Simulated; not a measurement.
Molecular dynamics of InH$_{4}$ClO$_{2}$ (part 1 of 4)

- system: InH$_{4}$ClO$_{2}$
- method: RKS PBE0/def2-SVP

It belongs to a series of runs on one base structure; here: dynamics from the highest image of the converged band. Figures and captions count atoms from 1; the log counts them from 0 in places.

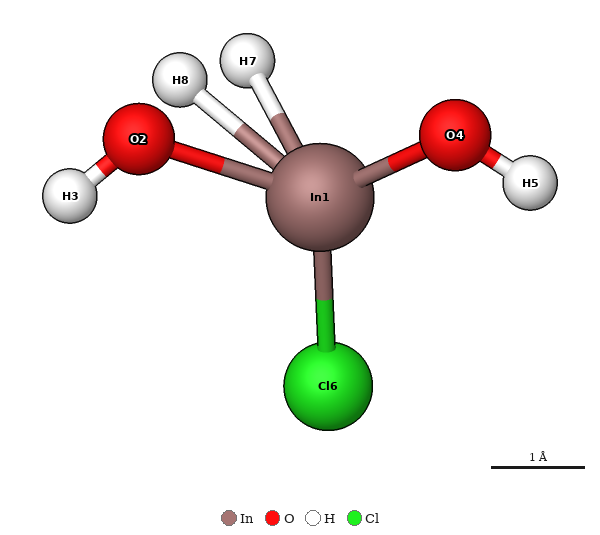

Fig. 1: The structure as given in the input (ball-and-stick view, seen at a tilt; atoms are numbered from 1 in the order of the input). Sticks mark near contacts.

Summary

```csv
quantity,value
outcome,finished
mean temperature over the second half,1157 K
trajectory,"200 steps, 100 fs"
ensemble,nve
temperature in the input,100.0 K
time step,0.5 fs
potential energy (last step),−21841.0788 eV
mean-field energy (last step),−21841.0788 eV
largest force (length of the vector) (last step),1.807 eV/Å
hardware,"2 threads of Arm Neoverse V1, 24 GiB of memory available, shared host"
wall time,8.5 min (CPU time 16 min)
peak memory,0.2 GiB
```

Notes

So short a trajectory is not equilibrated.

The input
```yaml
crystal:
  periodic: [false, false, false]
  atoms:
    - { symbol: In, position_ang: [0.087969, 0.127417, 0.042123] }
    - { symbol: O, position_ang: [-0.102929, 0.131254, 2.146208] }
    - { symbol: H, position_ang: [-0.909688, -0.196025, 2.567239] }
    - { symbol: O, position_ang: [1.866631, -0.385859, -0.669626] }
    - { symbol: H, position_ang: [1.821216, -0.623554, -1.603571] }
    - { symbol: Cl, position_ang: [-1.926457, -0.215818, -1.108183] }
    - { symbol: H, position_ang: [0.1046, 1.985161, 0.920517] }
    - { symbol: H, position_ang: [-0.054243, 1.393821, 1.664196] }
basis:
  gaussian: { orbitals: def2-SVP }
hamiltonian:
  xc: pbe0
md:
  timestep: 0.5
  n_steps: 200
  ensemble: nve
  temperature: 100.0
  initial_velocities: maxwell_boltzmann
  seed: 5648
```

Command:
```bash
dft run input.yaml --threads 2 --pin off --max-ram 3072MiB --backend cpu --events-out ev --progress --plain --runs-dir out
```

Output
```
Engine: dft, aarch64-unknown-linux-gnu
Functional definition: PBE0
  parameter a = 0.25
  parameter kappa = 0.804
  parameter beta = 0.06672455060314922
  exchange = (1 - a)*pbe_x(kappa = kappa, mu = beta*pi^2/3) + a*exact_x
  correlation = pbe_c(beta = beta)
1031 factors; integrals over basis functions are off by at most 3.7e-4 eV
mean field evaluation 1: about -21831.1186 eV, gradient 7.0e1 eV
mean field evaluation 2: about -21785.8331 eV, gradient 1.6e2 eV
mean field evaluation 4: about -21839.9930 eV, gradient 1.4e1 eV
mean field evaluation 8: about -21840.3696 eV, gradient 2.2e-1 eV
mean field evaluation 16: about -21840.3697 eV, gradient 1.3e-5 eV
mean field -21840.36974134 eV, -802.6187840599 hartree, gradient 1.3e-5 eV, S^2 0.000000; 0 other end points of the search recorded, 0 dependent functions left out
the calculation of the forces begins
reference -21840.36977894 eV, -802.6187854416 hartree; 29, 29 occupied and 63, 63 virtual orbitals, 1031 factors
md step     0: t =     0.00 fs  T =   100.0 K  F+E_penalty+E_count = -21840.36974134 eV  E_kin = 0.077556 eV  conserved = -21840.29218534 eV  (26 SCF iters)
these checks for a lower state are left out or cut short: starts, cluster_reference, orbital_swaps, neighbouring_geometries, increment
1031 factors; integrals over basis functions are off by at most 3.8e-4 eV
mean field -21840.36631646 eV, -802.6186581978 hartree, gradient 1.4e-5 eV, S^2 0.000000; 0 other end points of the search recorded, 0 dependent functions left out
the calculation of the forces begins
reference -21840.36635405 eV, -802.6186595795 hartree; 29, 29 occupied and 63, 63 virtual orbitals, 1031 factors
md step     1: t =     0.50 fs  T =    95.7 K  F+E_penalty+E_count = -21840.36631646 eV  E_kin = 0.074241 eV  conserved = -21840.29207519 eV  (29 SCF iters)
[... from here on the SCF iterations and repeated set-up lines of each step are left out, up to the last step ...]
md step     2: t =     1.00 fs  T =    84.8 K  F+E_penalty+E_count = -21840.35759969 eV  E_kin = 0.065763 eV  conserved = -21840.29183676 eV  (28 SCF iters)
md step     3: t =     1.50 fs  T =    71.8 K  F+E_penalty+E_count = -21840.34725796 eV  E_kin = 0.055673 eV  conserved = -21840.29158462 eV  (28 SCF iters)
md step     4: t =     2.00 fs  T =    61.6 K  F+E_penalty+E_count = -21840.33921136 eV  E_kin = 0.047786 eV  conserved = -21840.29142581 eV  (25 SCF iters)
md step     5: t =     2.50 fs  T =    57.4 K  F+E_penalty+E_count = -21840.33594736 eV  E_kin = 0.044529 eV  conserved = -21840.29141846 eV  (25 SCF iters)
md step     6: t =     3.00 fs  T =    59.4 K  F+E_penalty+E_count = -21840.33759371 eV  E_kin = 0.046040 eV  conserved = -21840.29155404 eV  (28 SCF iters)
md step     7: t =     3.50 fs  T =    64.8 K  F+E_penalty+E_count = -21840.34205092 eV  E_kin = 0.050288 eV  conserved = -21840.29176340 eV  (29 SCF iters)
md step     8: t =     4.00 fs  T =    69.8 K  F+E_penalty+E_count = -21840.34608119 eV  E_kin = 0.054137 eV  conserved = -21840.29194444 eV  (29 SCF iters)
md step     9: t =     4.50 fs  T =    70.8 K  F+E_penalty+E_count = -21840.34692522 eV  E_kin = 0.054928 eV  conserved = -21840.29199761 eV  (28 SCF iters)
md step    10: t =     5.00 fs  T =    67.0 K  F+E_penalty+E_count = -21840.34385497 eV  E_kin = 0.051987 eV  conserved = -21840.29186827 eV  (29 SCF iters)
md step    11: t =     5.50 fs  T =    61.1 K  F+E_penalty+E_count = -21840.33897647 eV  E_kin = 0.047387 eV  conserved = -21840.29158977 eV  (28 SCF iters)
md step    12: t =     6.00 fs  T =    58.5 K  F+E_penalty+E_count = -21840.33665574 eV  E_kin = 0.045364 eV  conserved = -21840.29129148 eV  (29 SCF iters)
md step    13: t =     6.50 fs  T =    64.9 K  F+E_penalty+E_count = -21840.34149754 eV  E_kin = 0.050360 eV  conserved = -21840.29113780 eV  (29 SCF iters)
md step    14: t =     7.00 fs  T =    83.4 K  F+E_penalty+E_count = -21840.35586146 eV  E_kin = 0.064649 eV  conserved = -21840.29121270 eV  (29 SCF iters)
md step    15: t =     7.50 fs  T =   112.4 K  F+E_penalty+E_count = -21840.37861858 eV  E_kin = 0.087169 eV  conserved = -21840.29144977 eV  (29 SCF iters)
md step    16: t =     8.00 fs  T =   147.6 K  F+E_penalty+E_count = -21840.40615361 eV  E_kin = 0.114472 eV  conserved = -21840.29168178 eV  (28 SCF iters)
md step    17: t =     8.50 fs  T =   184.6 K  F+E_penalty+E_count = -21840.43489430 eV  E_kin = 0.143133 eV  conserved = -21840.29176164 eV  (28 SCF iters)
md step    18: t =     9.00 fs  T =   221.7 K  F+E_penalty+E_count = -21840.46358976 eV  E_kin = 0.171940 eV  conserved = -21840.29164934 eV  (26 SCF iters)
md step    19: t =     9.50 fs  T =   261.2 K  F+E_penalty+E_count = -21840.49400616 eV  E_kin = 0.202587 eV  conserved = -21840.29141922 eV  (28 SCF iters)
md step    20: t =    10.00 fs  T =   307.7 K  F+E_penalty+E_count = -21840.52985983 eV  E_kin = 0.238641 eV  conserved = -21840.29121835 eV  (28 SCF iters)
md step    21: t =    10.50 fs  T =   365.4 K  F+E_penalty+E_count = -21840.57460507 eV  E_kin = 0.283392 eV  conserved = -21840.29121280 eV  (27 SCF iters)
md step    22: t =    11.00 fs  T =   435.0 K  F+E_penalty+E_count = -21840.62893482 eV  E_kin = 0.337399 eV  conserved = -21840.29153542 eV  (28 SCF iters)
md step    23: t =    11.50 fs  T =   511.4 K  F+E_penalty+E_count = -21840.68884971 eV  E_kin = 0.396622 eV  conserved = -21840.29222735 eV  (28 SCF iters)
md step    24: t =    12.00 fs  T =   582.9 K  F+E_penalty+E_count = -21840.74521483 eV  E_kin = 0.452056 eV  conserved = -21840.29315930 eV  (27 SCF iters)
md step    25: t =    12.50 fs  T =   634.4 K  F+E_penalty+E_count = -21840.78593466 eV  E_kin = 0.491982 eV  conserved = -21840.29395314 eV  (28 SCF iters)
md step    26: t =    13.00 fs  T =   654.5 K  F+E_penalty+E_count = -21840.80166723 eV  E_kin = 0.507625 eV  conserved = -21840.29404255 eV  (27 SCF iters)
md step    27: t =    13.50 fs  T =   645.6 K  F+E_penalty+E_count = -21840.79375764 eV  E_kin = 0.500667 eV  conserved = -21840.29309020 eV  (28 SCF iters)
md step    28: t =    14.00 fs  T =   627.4 K  F+E_penalty+E_count = -21840.77819285 eV  E_kin = 0.486590 eV  conserved = -21840.29160242 eV  (28 SCF iters)
md step    29: t =    14.50 fs  T =   627.6 K  F+E_penalty+E_count = -21840.77756899 eV  E_kin = 0.486747 eV  conserved = -21840.29082178 eV  (28 SCF iters)
md step    30: t =    15.00 fs  T =   660.2 K  F+E_penalty+E_count = -21840.80352806 eV  E_kin = 0.512049 eV  conserved = -21840.29147945 eV  (28 SCF iters)
md step    31: t =    15.50 fs  T =   713.9 K  F+E_penalty+E_count = -21840.84666025 eV  E_kin = 0.553698 eV  conserved = -21840.29296193 eV  (28 SCF iters)
md step    32: t =    16.00 fs  T =   761.8 K  F+E_penalty+E_count = -21840.88491915 eV  E_kin = 0.590804 eV  conserved = -21840.29411522 eV  (28 SCF iters)
md step    33: t =    16.50 fs  T =   781.2 K  F+E_penalty+E_count = -21840.90023153 eV  E_kin = 0.605888 eV  conserved = -21840.29434345 eV  (27 SCF iters)
md step    34: t =    17.00 fs  T =   766.2 K  F+E_penalty+E_count = -21840.88799218 eV  E_kin = 0.594243 eV  conserved = -21840.29374949 eV  (28 SCF iters)
md step    35: t =    17.50 fs  T =   726.8 K  F+E_penalty+E_count = -21840.85638927 eV  E_kin = 0.563664 eV  conserved = -21840.29272571 eV  (28 SCF iters)
md step    36: t =    18.00 fs  T =   682.3 K  F+E_penalty+E_count = -21840.82080145 eV  E_kin = 0.529147 eV  conserved = -21840.29165473 eV  (28 SCF iters)
md step    37: t =    18.50 fs  T =   653.7 K  F+E_penalty+E_count = -21840.79780465 eV  E_kin = 0.506981 eV  conserved = -21840.29082408 eV  (27 SCF iters)
md step    38: t =    19.00 fs  T =   657.6 K  F+E_penalty+E_count = -21840.80043083 eV  E_kin = 0.510002 eV  conserved = -21840.29042888 eV  (29 SCF iters)
md step    39: t =    19.50 fs  T =   701.8 K  F+E_penalty+E_count = -21840.83486712 eV  E_kin = 0.544280 eV  conserved = -21840.29058695 eV  (29 SCF iters)
md step    40: t =    20.00 fs  T =   782.9 K  F+E_penalty+E_count = -21840.89851764 eV  E_kin = 0.607184 eV  conserved = -21840.29133323 eV  (28 SCF iters)
md step    41: t =    20.50 fs  T =   885.8 K  F+E_penalty+E_count = -21840.97956461 eV  E_kin = 0.686978 eV  conserved = -21840.29258673 eV  (27 SCF iters)
md step    42: t =    21.00 fs  T =   985.8 K  F+E_penalty+E_count = -21841.05859150 eV  E_kin = 0.764524 eV  conserved = -21840.29406736 eV  (27 SCF iters)
md step    43: t =    21.50 fs  T =  1055.1 K  F+E_penalty+E_count = -21841.11347158 eV  E_kin = 0.818280 eV  conserved = -21840.29519110 eV  (27 SCF iters)
md step    44: t =    22.00 fs  T =  1074.8 K  F+E_penalty+E_count = -21841.12869519 eV  E_kin = 0.833543 eV  conserved = -21840.29515179 eV  (28 SCF iters)
md step    45: t =    22.50 fs  T =  1049.0 K  F+E_penalty+E_count = -21841.10711868 eV  E_kin = 0.813586 eV  conserved = -21840.29353282 eV  (27 SCF iters)
md step    46: t =    23.00 fs  T =  1010.1 K  F+E_penalty+E_count = -21841.07462896 eV  E_kin = 0.783380 eV  conserved = -21840.29124890 eV  (27 SCF iters)
md step    47: t =    23.50 fs  T =   999.4 K  F+E_penalty+E_count = -21841.06536901 eV  E_kin = 0.775074 eV  conserved = -21840.29029507 eV  (27 SCF iters)
md step    48: t =    24.00 fs  T =  1033.5 K  F+E_penalty+E_count = -21841.09310575 eV  E_kin = 0.801521 eV  conserved = -21840.29158466 eV  (27 SCF iters)
md step    49: t =    24.50 fs  T =  1089.2 K  F+E_penalty+E_count = -21841.13856368 eV  E_kin = 0.844774 eV  conserved = -21840.29378923 eV  (27 SCF iters)
md step    50: t =    25.00 fs  T =  1125.5 K  F+E_penalty+E_count = -21841.16795429 eV  E_kin = 0.872855 eV  conserved = -21840.29509899 eV  (28 SCF iters)
md step    51: t =    25.50 fs  T =  1114.7 K  F+E_penalty+E_count = -21841.15949890 eV  E_kin = 0.864537 eV  conserved = -21840.29496235 eV  (28 SCF iters)
md step    52: t =    26.00 fs  T =  1056.3 K  F+E_penalty+E_count = -21841.11312235 eV  E_kin = 0.819254 eV  conserved = -21840.29386846 eV  (27 SCF iters)
md step    53: t =    26.50 fs  T =   969.4 K  F+E_penalty+E_count = -21841.04433432 eV  E_kin = 0.751847 eV  conserved = -21840.29248739 eV  (28 SCF iters)
md step    54: t =    27.00 fs  T =   880.5 K  F+E_penalty+E_count = -21840.97416246 eV  E_kin = 0.682887 eV  conserved = -21840.29127587 eV  (29 SCF iters)
md step    55: t =    27.50 fs  T =   813.8 K  F+E_penalty+E_count = -21840.92161531 eV  E_kin = 0.631131 eV  conserved = -21840.29048432 eV  (29 SCF iters)
md step    56: t =    28.00 fs  T =   785.3 K  F+E_penalty+E_count = -21840.89928626 eV  E_kin = 0.609047 eV  conserved = -21840.29023911 eV  (28 SCF iters)
md step    57: t =    28.50 fs  T =   800.0 K  F+E_penalty+E_count = -21840.91107676 eV  E_kin = 0.620485 eV  conserved = -21840.29059180 eV  (26 SCF iters)
md step    58: t =    29.00 fs  T =   850.8 K  F+E_penalty+E_count = -21840.95134525 eV  E_kin = 0.659827 eV  conserved = -21840.29151818 eV  (28 SCF iters)
md step    59: t =    29.50 fs  T =   918.9 K  F+E_penalty+E_count = -21841.00552724 eV  E_kin = 0.712671 eV  conserved = -21840.29285583 eV  (27 SCF iters)
md step    60: t =    30.00 fs  T =   978.6 K  F+E_penalty+E_count = -21841.05317382 eV  E_kin = 0.758995 eV  conserved = -21840.29417865 eV  (28 SCF iters)
md step    61: t =    30.50 fs  T =  1006.1 K  F+E_penalty+E_count = -21841.07506218 eV  E_kin = 0.780324 eV  conserved = -21840.29473801 eV  (28 SCF iters)
md step    62: t =    31.00 fs  T =   993.8 K  F+E_penalty+E_count = -21841.06458606 eV  E_kin = 0.770768 eV  conserved = -21840.29381762 eV  (28 SCF iters)
md step    63: t =    31.50 fs  T =   961.5 K  F+E_penalty+E_count = -21841.03739945 eV  E_kin = 0.745730 eV  conserved = -21840.29166955 eV  (28 SCF iters)
md step    64: t =    32.00 fs  T =   949.2 K  F+E_penalty+E_count = -21841.02614343 eV  E_kin = 0.736142 eV  conserved = -21840.29000183 eV  (28 SCF iters)
md step    65: t =    32.50 fs  T =   986.3 K  F+E_penalty+E_count = -21841.05536839 eV  E_kin = 0.764908 eV  conserved = -21840.29046072 eV  (31 SCF iters)
md step    66: t =    33.00 fs  T =  1064.9 K  F+E_penalty+E_count = -21841.11854417 eV  E_kin = 0.825923 eV  conserved = -21840.29262109 eV  (31 SCF iters)
md step    67: t =    33.50 fs  T =  1146.4 K  F+E_penalty+E_count = -21841.18375746 eV  E_kin = 0.889103 eV  conserved = -21840.29465447 eV  (31 SCF iters)
md step    68: t =    34.00 fs  T =  1191.6 K  F+E_penalty+E_count = -21841.21958001 eV  E_kin = 0.924181 eV  conserved = -21840.29539909 eV  (31 SCF iters)
md step    69: t =    34.50 fs  T =  1183.9 K  F+E_penalty+E_count = -21841.21306835 eV  E_kin = 0.918180 eV  conserved = -21840.29488830 eV  (31 SCF iters)
md step    70: t =    35.00 fs  T =  1130.8 K  F+E_penalty+E_count = -21841.17066821 eV  E_kin = 0.876984 eV  conserved = -21840.29368383 eV  (32 SCF iters)
md step    71: t =    35.50 fs  T =  1054.7 K  F+E_penalty+E_count = -21841.11030468 eV  E_kin = 0.817965 eV  conserved = -21840.29234010 eV  (31 SCF iters)
md step    72: t =    36.00 fs  T =   981.9 K  F+E_penalty+E_count = -21841.05275770 eV  E_kin = 0.761511 eV  conserved = -21840.29124706 eV  (32 SCF iters)
md step    73: t =    36.50 fs  T =   934.3 K  F+E_penalty+E_count = -21841.01523725 eV  E_kin = 0.724598 eV  conserved = -21840.29063955 eV  (32 SCF iters)
md step    74: t =    37.00 fs  T =   924.2 K  F+E_penalty+E_count = -21841.00738256 eV  E_kin = 0.716748 eV  conserved = -21840.29063439 eV  (32 SCF iters)
md step    75: t =    37.50 fs  T =   951.6 K  F+E_penalty+E_count = -21841.02926696 eV  E_kin = 0.738011 eV  conserved = -21840.29125566 eV  (28 SCF iters)
md step    76: t =    38.00 fs  T =  1004.0 K  F+E_penalty+E_count = -21841.07110633 eV  E_kin = 0.778688 eV  conserved = -21840.29241845 eV  (33 SCF iters)
md step    77: t =    38.50 fs  T =  1058.8 K  F+E_penalty+E_count = -21841.11500167 eV  E_kin = 0.821168 eV  conserved = -21840.29383402 eV  (31 SCF iters)
md step    78: t =    39.00 fs  T =  1089.8 K  F+E_penalty+E_count = -21841.14006403 eV  E_kin = 0.845181 eV  conserved = -21840.29488340 eV  (31 SCF iters)
md step    79: t =    39.50 fs  T =  1080.1 K  F+E_penalty+E_count = -21841.13239555 eV  E_kin = 0.837698 eV  conserved = -21840.29469718 eV  (31 SCF iters)
md step    80: t =    40.00 fs  T =  1037.9 K  F+E_penalty+E_count = -21841.09781045 eV  E_kin = 0.804978 eV  conserved = -21840.29283242 eV  (31 SCF iters)
md step    81: t =    40.50 fs  T =  1001.1 K  F+E_penalty+E_count = -21841.06671482 eV  E_kin = 0.776401 eV  conserved = -21840.29031382 eV  (31 SCF iters)
md step    82: t =    41.00 fs  T =  1016.1 K  F+E_penalty+E_count = -21841.07738733 eV  E_kin = 0.788027 eV  conserved = -21840.28936041 eV  (31 SCF iters)
md step    83: t =    41.50 fs  T =  1099.6 K  F+E_penalty+E_count = -21841.14382755 eV  E_kin = 0.852821 eV  conserved = -21840.29100628 eV  (31 SCF iters)
md step    84: t =    42.00 fs  T =  1221.6 K  F+E_penalty+E_count = -21841.24123838 eV  E_kin = 0.947439 eV  conserved = -21840.29379978 eV  (31 SCF iters)
md step    85: t =    42.50 fs  T =  1329.1 K  F+E_penalty+E_count = -21841.32645238 eV  E_kin = 1.030781 eV  conserved = -21840.29567155 eV  (31 SCF iters)
md step    86: t =    43.00 fs  T =  1383.1 K  F+E_penalty+E_count = -21841.36851240 eV  E_kin = 1.072649 eV  conserved = -21840.29586370 eV  (31 SCF iters)
md step    87: t =    43.50 fs  T =  1375.6 K  F+E_penalty+E_count = -21841.36165256 eV  E_kin = 1.066833 eV  conserved = -21840.29481996 eV  (32 SCF iters)
md step    88: t =    44.00 fs  T =  1323.8 K  F+E_penalty+E_count = -21841.32001974 eV  E_kin = 1.026713 eV  conserved = -21840.29330625 eV  (32 SCF iters)
md step    89: t =    44.50 fs  T =  1256.3 K  F+E_penalty+E_count = -21841.26626205 eV  E_kin = 0.974344 eV  conserved = -21840.29191840 eV  (31 SCF iters)
md step    90: t =    45.00 fs  T =  1200.3 K  F+E_penalty+E_count = -21841.22192208 eV  E_kin = 0.930922 eV  conserved = -21840.29099967 eV  (32 SCF iters)
md step    91: t =    45.50 fs  T =  1174.4 K  F+E_penalty+E_count = -21841.20154274 eV  E_kin = 0.910834 eV  conserved = -21840.29070857 eV  (32 SCF iters)
md step    92: t =    46.00 fs  T =  1184.6 K  F+E_penalty+E_count = -21841.20979210 eV  E_kin = 0.918697 eV  conserved = -21840.29109470 eV  (32 SCF iters)
md step    93: t =    46.50 fs  T =  1223.0 K  F+E_penalty+E_count = -21841.24059776 eV  E_kin = 0.948478 eV  conserved = -21840.29211943 eV  (28 SCF iters)
md step    94: t =    47.00 fs  T =  1269.3 K  F+E_penalty+E_count = -21841.27802393 eV  E_kin = 0.984435 eV  conserved = -21840.29358929 eV  (32 SCF iters)
md step    95: t =    47.50 fs  T =  1295.8 K  F+E_penalty+E_count = -21841.29993767 eV  E_kin = 1.004944 eV  conserved = -21840.29499318 eV  (31 SCF iters)
md step    96: t =    48.00 fs  T =  1278.0 K  F+E_penalty+E_count = -21841.28658663 eV  E_kin = 0.991152 eV  conserved = -21840.29543487 eV  (27 SCF iters)
md step    97: t =    48.50 fs  T =  1212.2 K  F+E_penalty+E_count = -21841.23423792 eV  E_kin = 0.940137 eV  conserved = -21840.29410098 eV  (28 SCF iters)
md step    98: t =    49.00 fs  T =  1127.6 K  F+E_penalty+E_count = -21841.16594744 eV  E_kin = 0.874535 eV  conserved = -21840.29141284 eV  (31 SCF iters)
md step    99: t =    49.50 fs  T =  1075.3 K  F+E_penalty+E_count = -21841.12337594 eV  E_kin = 0.833930 eV  conserved = -21840.28944588 eV  (31 SCF iters)
md step   100: t =    50.00 fs  T =  1091.1 K  F+E_penalty+E_count = -21841.13614029 eV  E_kin = 0.846203 eV  conserved = -21840.28993718 eV  (31 SCF iters)
md step   101: t =    50.50 fs  T =  1166.8 K  F+E_penalty+E_count = -21841.19714212 eV  E_kin = 0.904932 eV  conserved = -21840.29221043 eV  (31 SCF iters)
md step   102: t =    51.00 fs  T =  1260.1 K  F+E_penalty+E_count = -21841.27161288 eV  E_kin = 0.977294 eV  conserved = -21840.29431904 eV  (31 SCF iters)
```
